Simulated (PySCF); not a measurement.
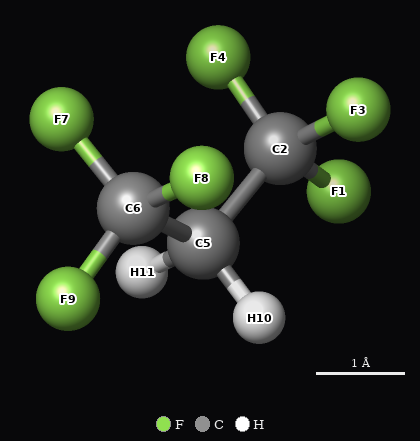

Figure 1. The input geometry of run A (ball-and-stick view, seen at a tilt; atoms are numbered from 1 in the order of the input). Bond lengths as drawn: C–C 1.51 Å, C–F 1.33 to 1.34 Å and C–H 1.10 Å.

## Two runs on C$_{3}$H$_{2}$F$_{6}$

System: C$_{3}$H$_{2}$F$_{6}$.
Method of run A: GIAO wB97X-D/pcSseg-1 NMR shielding, non-relativistic, IEF-PCM chloroform (PySCF 2.14.0).

The geometry comes from this level: PBE0-D3(BJ)/def2-SVP. Text and figures count atoms from 1; the logs count them from 0 in places.

## The input, run A
```
{"job": {"kind": "nmr", "xc": "wB97X-D", "basis": "pcSseg-1", "solvent": "chloroform", "pop": false}, "charge": 0, "multiplicity": 1}
F     -2.069716     0.887315     0.849854
C     -1.237467    -0.048199     0.385854
F     -1.130482    -0.994277     1.316433
F     -1.801184    -0.594933    -0.688751
C      0.099568     0.582031     0.064563
C      1.163291    -0.365581    -0.443512
F      0.788804    -0.981705    -1.563277
F      1.467194    -1.299987     0.454900
F      2.276979     0.321255    -0.708527
H      0.478755     1.064725     0.975114
H     -0.059895     1.358120    -0.695840
```

The first line tells a small driver script what to run in PySCF; the rest is the geometry in Å.

Command:
```bash
OMP_NUM_THREADS=1 python <driver script> task.json out
```

Hardware: 1 CPU thread, shared host.

## Output (run A)
```
coarse grid: 11016 points
cycle   1  E = -713.9655334772  dE =  1.774e+00  |g| = 1.314e+00  |ddm| = 2.808e+00
cycle   2  E = -713.9263288826  dE =  3.920e-02  |g| = 1.533e+00  |ddm| = 1.271e+00
cycle   3  E = -714.2632950602  dE = -3.370e-01  |g| = 7.077e-02  |ddm| = 6.609e-01
cycle   4  E = -714.2640867023  dE = -7.916e-04  |g| = 2.596e-02  |ddm| = 5.178e-02
cycle   5  E = -714.2642152927  dE = -1.286e-04  |g| = 6.069e-03  |ddm| = 2.186e-02
cycle   6  E = -714.2642215289  dE = -6.236e-06  |g| = 2.288e-03  |ddm| = 4.430e-03
final grid: 113992 points
cycle   7  E = -714.3548504731  dE = -1.624e-04  |g| = 1.019e-02  |ddm| = 3.884e-02
cycle   8  E = -714.3548517077  dE = -1.235e-06  |g| = 1.011e-02  |ddm| = 9.937e-03
cycle   9  E = -714.3548646921  dE = -1.298e-05  |g| = 7.930e-04  |ddm| = 4.546e-03
cycle  10  E = -714.3548648044  dE = -1.123e-07  |g| = 2.999e-04  |ddm| = 6.868e-04
cycle  11  E = -714.3548648207  dE = -1.623e-08  |g| = 4.917e-05  |ddm| = 2.281e-04
cycle  12  E = -714.3548648211  dE = -4.650e-10  |g| = 1.961e-05  |ddm| = 4.990e-05
converged SCF energy = -714.3548648211

GIAO shielding tensors (ppm)
atom      isotropic    diamagn.    paramagn.     s11        s22        s33       span
  0 F      253.767     471.782    -218.015    170.812    246.681    343.808    172.996
  1 C       56.651     241.198    -184.547     55.037     57.322     57.594      2.557
  2 F      260.805     474.305    -213.500    177.837    269.404    335.174    157.337
  3 F      260.047     474.178    -214.131    177.150    267.840    335.150    158.000
  4 C      143.227     252.696    -109.469    127.590    138.697    163.394     35.804
  5 C       56.601     241.224    -184.623     54.975     57.307     57.521      2.545
  6 F      260.739     474.267    -213.528    177.614    269.170    335.434    157.820
  7 F      259.949     474.219    -214.270    176.933    267.751    335.163    158.229
  8 F      253.748     471.779    -218.031    170.929    246.829    343.485    172.557
  9 H       28.545      28.958      -0.413     24.623     28.450     32.562      7.939
 10 H       28.540      28.929      -0.389     24.622     28.434     32.565      7.942
```

Run B used a changed input.

## The two runs side by side

| quantity | run A | run B |
| --- | --- | --- |
| outcome | converged | converged |
| total energy (hartree) | −714.354865 | −727.282113 |
| HOMO (eV) | −13.08 | −12.48 |
| LUMO (eV) | 3.65 | −0.14 |
| dipole moment (D) | 2.37 | 2.47 |
| shielding of C2 (ppm) | 56.7 | 39.6 |
| shielding of F3 (ppm) | 260.8 | 256.5 |
| shielding of F4 (ppm) | 260.0 | 255.8 |
| shielding of C5 (ppm) | 143.2 | 130.9 |
| shielding of C6 (ppm) | 56.6 | 39.5 |
| shielding of F7 (ppm) | 260.7 | 256.4 |
| shielding of F8 (ppm) | 259.9 | 255.7 |
| SCF iterations | 12 | 13 |
| basis functions | 163 | 163 |
| wall time (shared host) | 52 s | 37 s |

Which change of the input explains these differences?

The change (lines with − go, lines with + come):
```diff
-"xc": "wB97X-D"
+"xc": "WP04"
```

The total energies belong to different methods, so their difference says nothing on which is more stable or more accurate. The HOMO goes from −13.08 to −12.48 eV. The LUMO goes from 3.65 to −0.14 eV. The dipole moment goes from 2.37 to 2.47 D. Of all shieldings, the largest change is that of C2 and C6, by −17.1 ppm. The functional changes from wB97X-D to WP04. Exact exchange removes part of the self-interaction error of semilocal functionals, which pushes filled and empty levels apart. The SCF takes 13 iterations against 12.

## Output (run B)
```
coarse grid: 11016 points
cycle   1  E = -726.7148026240  dE =  1.626e+00  |g| = 1.772e+00  |ddm| = 2.940e+00
cycle   2  E = -725.9620778766  dE =  7.527e-01  |g| = 2.888e+00  |ddm| = 2.047e+00
cycle   3  E = -727.1572831779  dE = -1.195e+00  |g| = 1.523e-01  |ddm| = 1.377e+00
cycle   4  E = -727.1614241641  dE = -4.141e-03  |g| = 7.216e-02  |ddm| = 1.511e-01
cycle   5  E = -727.1625282759  dE = -1.104e-03  |g| = 1.675e-02  |ddm| = 5.110e-02
cycle   6  E = -727.1625763179  dE = -4.804e-05  |g| = 4.351e-03  |ddm| = 1.075e-02
cycle   7  E = -727.1625786011  dE = -2.283e-06  |g| = 1.420e-03  |ddm| = 2.491e-03
final grid: 113992 points
cycle   8  E = -727.2820986438  dE = -7.532e-05  |g| = 9.384e-03  |ddm| = 2.579e-02
cycle   9  E = -727.2820797179  dE =  1.893e-05  |g| = 1.458e-02  |ddm| = 1.232e-02
cycle  10  E = -727.2821130375  dE = -3.332e-05  |g| = 6.110e-04  |ddm| = 7.205e-03
cycle  11  E = -727.2821131002  dE = -6.265e-08  |g| = 2.492e-04  |ddm| = 5.013e-04
cycle  12  E = -727.2821131130  dE = -1.280e-08  |g| = 3.014e-05  |ddm| = 1.619e-04
cycle  13  E = -727.2821131131  dE = -8.458e-11  |g| = 1.866e-05  |ddm| = 2.219e-05
converged SCF energy = -727.2821131131

GIAO shielding tensors (ppm)
atom      isotropic    diamagn.    paramagn.     s11        s22        s33       span
  0 F      250.431     473.907    -223.475    163.545    239.026    348.723    185.178
  1 C       39.588     242.611    -203.023     38.686     39.887     40.189      1.503
  2 F      256.453     476.625    -220.173    169.477    258.680    341.201    171.724
  3 F      255.819     476.496    -220.678    168.944    257.382    341.130    172.186
  4 C      130.856     253.012    -122.156    115.521    126.410    150.638     35.117
  5 C       39.528     242.644    -203.117     38.621     39.789     40.173      1.552
  6 F      256.358     476.586    -220.228    169.202    258.426    341.447    172.245
  7 F      255.672     476.540    -220.868    168.652    257.233    341.131    172.479
  8 F      250.403     473.904    -223.501    163.648    239.182    348.377    184.729
  9 H       28.559      29.060      -0.502     24.850     28.582     32.244      7.394
 10 H       28.554      29.026      -0.472     24.849     28.567     32.245      7.397
```
